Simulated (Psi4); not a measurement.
**BNH2F2 (SMILES NB(F)F) at wB97M-V/6-31G(d) (spherical functions, sweep point 6)**

Aim: the vertical singlet–triplet gap of BNH2F2 at wB97M-V/6-31G* (spherical functions, sweep point 6), from 2 runs. 

The calculation is run with Psi4 1.11.

4 further runs of the same task are left out: 4 set aside as unsound or not needed.

### 1 The system as given

BNH2F2 has 6 atoms, charge 0, and is taken as a singlet. As SMILES, `NB(F)F`. The coordinates come from a PBE0-D4/def2-TZVP relaxation.

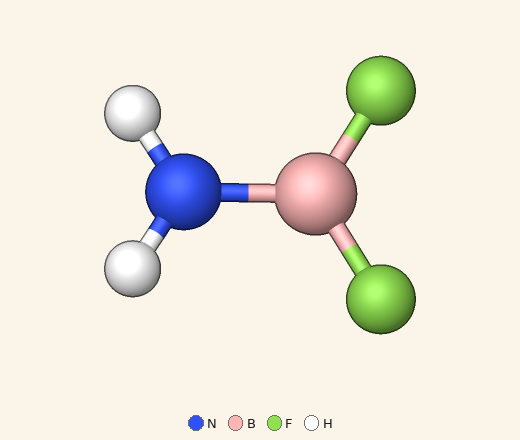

The structure, seen from a chosen angle (nitrogen blue, boron pink, fluorine green, hydrogen white).

### 2 A single-point energy at wB97M-V/6-31G(d) (spherical functions, sweep point 6)

The input, job.inp:

```
memory 1600 MB

molecule {
  N     -0.39816529     1.29937568    -0.29630906
  B      0.36906351    -1.16161465     0.22903481
  F     -1.26120322    -2.88391104     1.05881355
  F      2.75843322    -1.87423037    -0.08069131
  H      0.80313360     2.62577445    -0.92350916
  H     -2.19170436     1.87347448    -0.07445521
  units au
  symmetry c1
}

set {
  puream               true
  scf_type             pk
  dft_radial_points    99
  dft_spherical_points 590
  d_convergence        1e-08
  e_convergence        1e-08
}

result, w = energy("wb97m-v/6-31G*", return_wfn=True)
```

Command:

```sh
$ psi4 -n 1 job.inp job.out
```

job.out:

```text
[...]
  Running in c1 symmetry.
[...]
  Nuclear repulsion =  112.807430897281947
[...]
  Multiplicity = 1
[...]
  Nalpha       = 16
  Nbeta        = 16
[...]
    Number of basis functions: 60
[...]
   @RKS iter   1:  -280.41938222830777   -5.82792e-01   1.03699e-02 DIIS/ADIIS
[...]
   @RKS iter  10:  -280.56996973626565   -1.62004e-11   6.44940e-09 DIIS
[...]
    Orbital Energies [Eh]
    ---------------------
    Doubly Occupied:
       1A    -24.901034     2A    -24.901021     3A    -14.511647
       4A     -6.983844     5A     -1.337812     6A     -1.309872
       7A     -0.996849     8A     -0.670687     9A     -0.643998
      10A     -0.618558    11A     -0.582734    12A     -0.574545
      13A     -0.512951    14A     -0.507472    15A     -0.495878
      16A     -0.388530
[...]
  @RKS Final Energy:  -280.56996973626565
   => Energetics <=
    Nuclear Repulsion Energy =            112.8074308972819466
    One-Electron Energy =                -612.0106781985964517
    Two-Electron Energy =                 242.2824666065847907
    DFT Exchange-Correlation Energy =     -23.7814305166522111
    Empirical Dispersion Energy =           0.0000000000000000
    VV10 Nonlocal Energy =                  0.1322414751163248
    Total Energy =                       -280.5699697362656480
[...]
 Multipole Moments:
 ------------------------------------------------------------------------------------
     Multipole            Electronic (a.u.)      Nuclear  (a.u.)        Total (a.u.)
 ------------------------------------------------------------------------------------
 L = 1.  Multiply by 2.5417464519 to convert [e a0] to [Debye]
 Dipole X            :          1.1204309           -1.4206992           -0.3002684
 Dipole Y            :         -3.5941939            4.5574873            0.9632934
 Dipole Z            :          0.7672152           -0.9727998           -0.2055846
 Magnitude           :                                                    1.0297380
[...]
```

Run time: 2 min. Hardware: 1 thread of Intel Xeon Platinum 8259CL at 2.50GHz (Skylake/Cascade Lake), shared host; peak memory 0.91 GiB.

### 3 The triplet, same level

The input, bf2h2n.dat:

```
memory 1.6 GB

molecule {
  0 3
  N     -0.39816529     1.29937568    -0.29630906
  B      0.36906351    -1.16161465     0.22903481
  F     -1.26120322    -2.88391104     1.05881355
  F      2.75843322    -1.87423037    -0.08069131
  H      0.80313360     2.62577445    -0.92350916
  H     -2.19170436     1.87347448    -0.07445521
  units bohr
  symmetry c1
}

set {
  basis                6-31G*
  reference            uks
  puream               true
  scf_type             pk
  dft_radial_points    99
  dft_spherical_points 590
  d_convergence        1e-08
  e_convergence        1e-08
  maxiter              150
}

e_tot = energy("wb97m-v")
print_variables()
```

Command:

```sh
$ psi4 -n 1 bf2h2n.dat bf2h2n.out
```

bf2h2n.out:

```text
[...]
  Running in c1 symmetry.
[...]
  Nuclear repulsion =  112.807430897281947
[...]
  Multiplicity = 3
[...]
  Nalpha       = 17
  Nbeta        = 15
[...]
    Number of basis functions: 60
[...]
   @UKS iter   1:  -280.15806770998432   -3.21478e-01   7.80738e-03 DIIS/ADIIS
[...]
   @UKS iter  15:  -280.24844479497460   -1.59162e-12   9.88297e-09 DIIS
[...]
   @S^2 Observed:                2.004217723E+00
[...]
    Orbital Energies [Eh]
    ---------------------
    Alpha Occupied:
       1A    -24.837624     2A    -24.837614     3A    -14.663759
       4A     -6.877115     5A     -1.277246     6A     -1.250573
       7A     -1.125917     8A     -0.737863     9A     -0.717322
      10A     -0.586664    11A     -0.577542    12A     -0.545861
      13A     -0.500645    14A     -0.475114    15A     -0.467928
      16A     -0.442034    17A     -0.063990
    Alpha Virtual:
      18A      0.097248    19A      0.152793    20A      0.269944
      21A      0.334054    22A      0.434846    23A      0.514185
      24A      0.612029    25A      0.682409    26A      0.718183
[...]
  @UKS Final Energy:  -280.24844479497460
   => Energetics <=
    Nuclear Repulsion Energy =            112.8074308972819466
    One-Electron Energy =                -612.1490123452055059
    Two-Electron Energy =                 242.7475462528350931
    DFT Exchange-Correlation Energy =     -23.7862415645235465
    Empirical Dispersion Energy =           0.0000000000000000
    VV10 Nonlocal Energy =                  0.1318319646374246
    Total Energy =                       -280.2484447949746027
[...]
 Multipole Moments:
 ------------------------------------------------------------------------------------
     Multipole            Electronic (a.u.)      Nuclear  (a.u.)        Total (a.u.)
 ------------------------------------------------------------------------------------
 L = 1.  Multiply by 2.5417464519 to convert [e a0] to [Debye]
 Dipole X            :          0.6422662           -1.4206992           -0.7784330
 Dipole Y            :         -2.0603709            4.5574873            2.4971164
 Dipole Z            :          0.4398430           -0.9727998           -0.5329568
 Magnitude           :                                                    2.6693803
[...]
```

Wall time 2.9 min (1 thread of Intel Xeon Platinum 8259CL at 2.50GHz (Skylake/Cascade Lake), shared host); peak memory 0.91 GiB.

### 4 What came out

Level: wB97M-V/6-31G* (spherical functions, sweep point 6).

| quantity | value |
| --- | --- |
| singlet: total energy | -280.56997 Eh |
| singlet: dipole moment | 2.62 D |
| singlet: HOMO energy | -10.57 eV |
| singlet: LUMO energy | 4.45 eV |
| singlet: HOMO–LUMO gap | 15.02 eV |
| triplet: total energy | -280.24844 Eh |
| triplet: dipole moment | 6.78 D |
| triplet: HOMO energy (highest over α and β) | -1.74 eV |
| triplet: ⟨S²⟩ | 2.004 |
| vertical energy of the triplet above the singlet | 8.749 eV |

At this shape the triplet lies 8.75 eV (844 kJ/mol) above the singlet.
